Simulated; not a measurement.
# ReSnCl3: what a guessed cell relaxes into

Aim: relax a trial structure of ReSnCl3 and see where it ends.

Program: an electronic-structure code. Level of theory: DFT PBE, scalar-relativistic, plane waves, PAW. These are calculated values, not measurements.

### Step 1. The structure to begin with

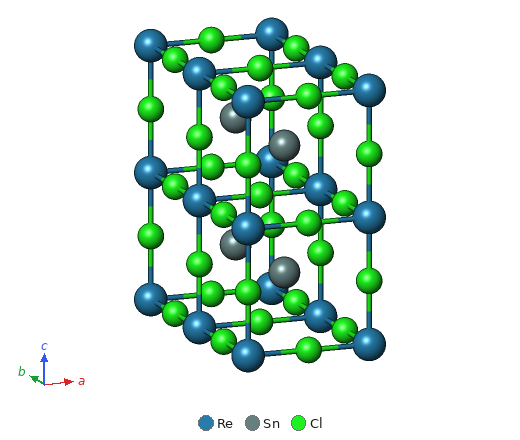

Start, viewed slightly off an axis; rhenium blue, tin teal, chlorine green. 1×2×2 cells are drawn. Atoms on the faces are drawn again on the opposite ones.

Coordinates:

```cif
data_structure
_symmetry_space_group_name_H-M 'P 1'
_symmetry_Int_Tables_number 1
_cell_length_a 4.7536
_cell_length_b 4.7536
_cell_length_c 4.7536
_cell_angle_alpha 90.000
_cell_angle_beta 90.000
_cell_angle_gamma 90.000
_cell_volume 107.42
loop_
_atom_site_label
_atom_site_type_symbol
_atom_site_fract_x
_atom_site_fract_y
_atom_site_fract_z
_atom_site_occupancy
Re1 Re 0.00000 0.00000 0.00000 1
Sn1 Sn 0.50000 0.50000 0.50000 1
Cl1 Cl 0.50000 0.00000 0.00000 1
Cl2 Cl 0.00000 0.50000 0.00000 1
Cl3 Cl 0.00000 0.00000 0.50000 1
```

A structure generator made this guess: perovskite family, tilts a0a0a0 (Pm-3m, No. 221). Lengths come from tabulated atomic sizes and are only a guess.

### Step 2. Probe: one point on a coarse mesh

File input.yaml:

```yaml
crystal:
  lattice:
    - [4.75363714, 0.0, 0.0]
    - [0.0, 4.75363714, 0.0]
    - [0.0, 0.0, 4.75363714]
  atoms:
    - { symbol: Re, position: [0.0, 0.0, 0.0], spin: 1.0 }
    - { symbol: Sn, position: [0.5, 0.5, 0.5] }
    - { symbol: Cl, position: [0.5, 0.0, 0.0] }
    - { symbol: Cl, position: [0.0, 0.5, 0.0] }
    - { symbol: Cl, position: [0.0, 0.0, 0.5] }
basis:
  ecutwfc: 420
kpoints:
  mp_grid: { grid: [4, 4, 4] }
hamiltonian:
  xc: pbe
scf:
  occupations: { method: gaussian, width: 0.1 }
  lower_state_search: "off"
output:
  forces: true
  stress: true
  eigenvalues: true
  populations: true
magnetization:
  spin_polarized: true
```

Launch:

```bash
dft run input.yaml --threads 1 --pin off --max-ram 2048MiB --backend cpu --events-out ev --progress --plain --runs-dir out
```

The log of the run, shortened:

```text
Warning: RAYON_NUM_THREADS=1 ignored (pool sized by the plan → 1); use --threads N
[...]
Pseudopotentials: kind: paw
Pseudopotential: Re, paw, valence charge 15, recommended cutoff 420 eV (normal), Re.paw
Pseudopotential: Sn, paw, valence charge 14, recommended cutoff 420 eV (normal), Sn.paw
Pseudopotential: Cl, paw, valence charge 7, recommended cutoff 420 eV (normal), Cl.paw
Functional definition: PBE
[...]
Crystal: 5 atoms, lattice volume = 107.418 Å³
Basis set: ecut = 420 eV, 2103 PW (Γ), exchange–correlation on 64×64×64 points (8 copies of the dense FFT grid, shifted against one another)
Bands: 31, of which v1, the nominal top of the filled ones, is band 25 counted from 1 (24 counted from 0)
Symmetry: 48 space group operations
Space group: Pm-3m (ITA 221), of the structure as read, at distance tolerance 4.8e-5 Å
Magnetic group: BNS 221.92 (UNI 1594), of the structure as read, at distance tolerance 4.8e-5 Å
k-points: 10 of 64
[...]
Starting moments: Σ|m| = 1 μB on 1 of 5 sites
[...]
SCF iter   1: F=—  HF=-20132.923034 eV  |F-HF|=—  |Δ(HF+E_count)|=         —  Δρ=5.25e-2 (↑4.16e-2 ↓5.25e-2)  dr2=1.90e1  dr2_m=1.25e-1  M=0.956 μB ∫|m|=0.968 μB  β_m=0.30  ethr=3.10e-3  ⟨swp⟩=6.7  Hψ=2565  notcnv=0
[...]
spin=Collinear: Kerker preconditioning applied to the charge; magnetization (m = ρ↑ − ρ↓) channel mixes plain (no charge-response kernel on spin).
[...]
SCF converged after 16 iterations
Magnetization: 2.1826 μB (26.0913 up, 23.9087 down)
Absolute magnetization: 2.2203 μB (∫|ρ↑−ρ↓|, with the PAW one-centre terms)
Spin contamination: 0.0209 ħ² per cell (⟨S²⟩ above its minimum at these occupations)
Per-site moments (μB) at R_I (Å): [(1.1271841146427974, 0.9804376601250002), (0.22299628888714967, 1.3865482360101182), (0.05405353750961005, 0.9804376601250002), (0.05405353750960993, 0.9804376601250002), (0.054053537509610027, 0.9804376601250002)]
Free energy (F): -20129.223887 eV
[...]
E sigma→0 (E₀):  -20129.215448 eV
Entropy (-TS):   -0.016879 eV (-3.376 meV/atom)
Fermi energy:    10.328327 eV
[...]
--- Forces (eV/Å), atoms counted from 1 ---
  atom   1  Re     0.00000000    -0.00000000    -0.00000000
  atom   2  Sn     0.00000000     0.00000000     0.00000000
  atom   3  Cl     0.00000000    -0.00000000     0.00000000
  atom   4  Cl     0.00000000    -0.00000000     0.00000000
  atom   5  Cl     0.00000000    -0.00000000     0.00000000
[...]
--- Stress (GPa, compression-positive) ---
        4.535354       0.000000       0.000000
        0.000000       4.535354       0.000000
        0.000000       0.000000       4.535354
  P = ⅓ Tr σ = 4.5354 GPa (45.354 kbar)
--- Band table (eV; the first three rows and the last of 20) ---
[...]
--- Löwdin populations: 5 sites ---
  site symbol       q [e]    m [muB]
     0     Re     14.6239     1.5454
     1     Sn     13.6519     0.4247
     2     Cl      7.1337     0.0542
     3     Cl      7.1337     0.0542
     4     Cl      7.1337     0.0542
  spilling = 0.006462 (of n_electrons = 50.000000)
```

It took 7.6 s on 1 thread of Arm Neoverse V1, shared host; peak memory 0.37 GiB.

Site by site:

| atom | moment in the atom's sphere (μB) | Löwdin electrons |
| --- | --- | --- |
| Re1 | 1.13 | 14.62 |
| Sn2 | 0.22 | 13.65 |
| Cl3 | 0.05 | 7.13 |
| Cl4 | 0.05 | 7.13 |
| Cl5 | 0.05 | 7.13 |

The Löwdin counts miss 0.32 of the 50 electrons, which the atomic orbitals do not span, so they are no charges.

From the probe: pressure 4.5 GPa, largest force 0.00 eV/Å, gap on this mesh none (metal). A guess like this is first relaxed loosely on the coarse mesh.

### Step 3. A loose first relaxation

Changes to input.yaml since step 2:

```diff
@@ -27 +27,6 @@
   spin_polarized: true
+relax:
+  adjacent_minimum: "off"
+  f_tol: 0.04
+  max_steps: 70
+  cell: { stress_tol: 0.4 }
```

Launch:

```bash
dft run input.yaml --threads 1 --pin off --max-ram 2048MiB --backend cpu --events-out ev --progress --plain --runs-dir out
```

The log of the run, shortened:

```text
Warning: RAYON_NUM_THREADS=1 ignored (pool sized by the plan → 1); use --threads N
[...]
[... 5 set-up lines as earlier in the session ...]
[...]
Crystal: 5 atoms, lattice volume = 107.418 Å³
Basis set: ecut = 420 eV, 2103 PW (Γ), exchange–correlation on 64×64×64 points (8 copies of the dense FFT grid, shifted against one another)
Bands: 31, of which v1, the nominal top of the filled ones, is band 25 counted from 1 (24 counted from 0)
[... 2 set-up lines as earlier in the session ...]
[...]
  F+E_penalty+E_count = -20129.32452789 eV   max|allowed force component| = 5.246e-30 eV/Å   (the final SCF, on the basis selected at the relaxed cell)
  cell:  # Å, volume = 114.8429 Å³
    - [4.860728101985274, -1.0351873451081393e-33, 1.2839532962581574e-34]
    - [-1.0351873451081393e-33, 4.860728101985274, 0.0]
    - [1.2839532962581574e-34, 0.0, 4.860728101985274]
  atoms:
    - { symbol: Re, position: [4.051487077490938e-36, -3.3762392312534894e-36, -2.5321794234425354e-36] }
    - { symbol: Sn, position: [0.5, 0.5, 0.5] }
    - { symbol: Cl, position: [0.5, -1.688119615632029e-36, -8.44059807813414e-37] }
    - { symbol: Cl, position: [-4.3891110006427795e-36, 0.5, -8.44059807813411e-37] }
    - { symbol: Cl, position: [-1.1141589463155066e-35, 8.440598078151e-37, 0.5] }
--- Löwdin populations: 5 sites ---
  site symbol       q [e]    m [muB]
     0     Re     14.5718     1.7315
     1     Sn     13.6173     0.5202
     2     Cl      7.1749     0.0493
     3     Cl      7.1749     0.0493
     4     Cl      7.1749     0.0493
  spilling = 0.005723 (of n_electrons = 50.000000)
```

It took 21 s on 1 thread of Arm Neoverse V1, shared host; peak memory 0.41 GiB.

Relaxation path:

| step | energy from step 1 (eV/cell) | largest force component (eV/Å) | pressure (GPa) | volume (Å³) |
| --- | --- | --- | --- | --- |
| 1 | 0.0000 | 0.0000 | 4.54 | 107.42 |
| 2 | -0.0954 | 0.0000 | 0.82 | 113.42 |
| 3 | -0.0994 | 0.0000 | 0.15 | 114.84 |
| 4 | -0.1006 | 0.0000 | 0.15 | 114.84 |

Step 1 is the start. Step 4 repeats the geometry before it on a plane-wave basis chosen anew for that cell, so its energy need not be comparable with the rows above.

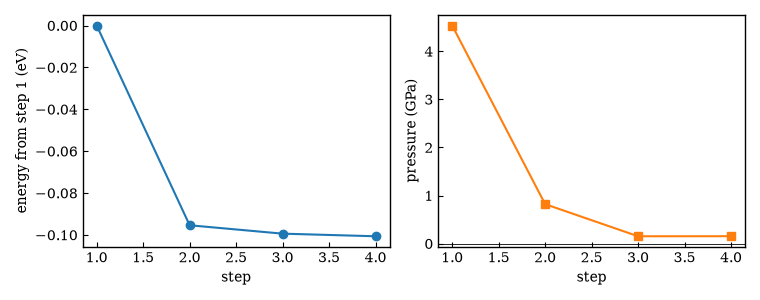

Energy and pressure along the relaxation.

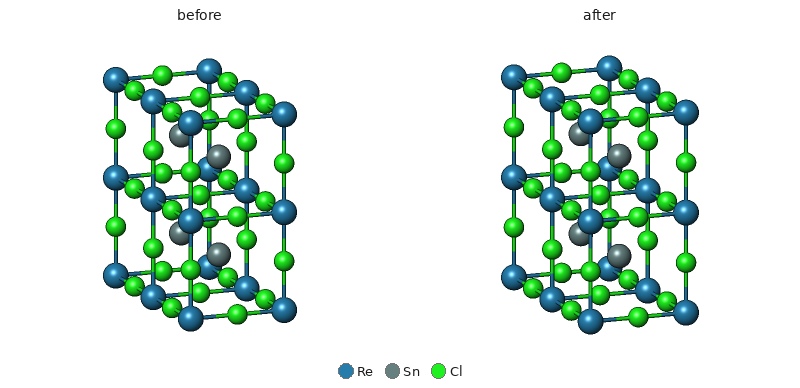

Before and after, at one scale.

|  | before | after | change |
| --- | --- | --- | --- |
| a (Å) | 4.754 | 4.861 | +2.3 % |
| b (Å) | 4.754 | 4.861 | +2.3 % |
| c (Å) | 4.754 | 4.861 | +2.3 % |
| volume (Å³/atom) | 21.48 | 22.97 | +6.9 % |
| shortest distance (Å) | 2.377 | 2.430 | +2.3 % |
| space group (0.01 Å) | Pm-3m | Pm-3m | same |

Forces and stress were held to the start's 48 operations: a distortion of lower symmetry was not tested.

Site by site:

| atom | moment in the atom's sphere (μB) | Löwdin electrons |
| --- | --- | --- |
| Re1 | 1.28 | 14.57 |
| Sn2 | 0.28 | 13.62 |
| Cl3 | 0.05 | 7.17 |
| Cl4 | 0.05 | 7.17 |
| Cl5 | 0.05 | 7.17 |

The Löwdin counts miss 0.29 of the 50 electrons, which the atomic orbitals do not span, so they are no charges.

(Continued in part 2 of 2.)
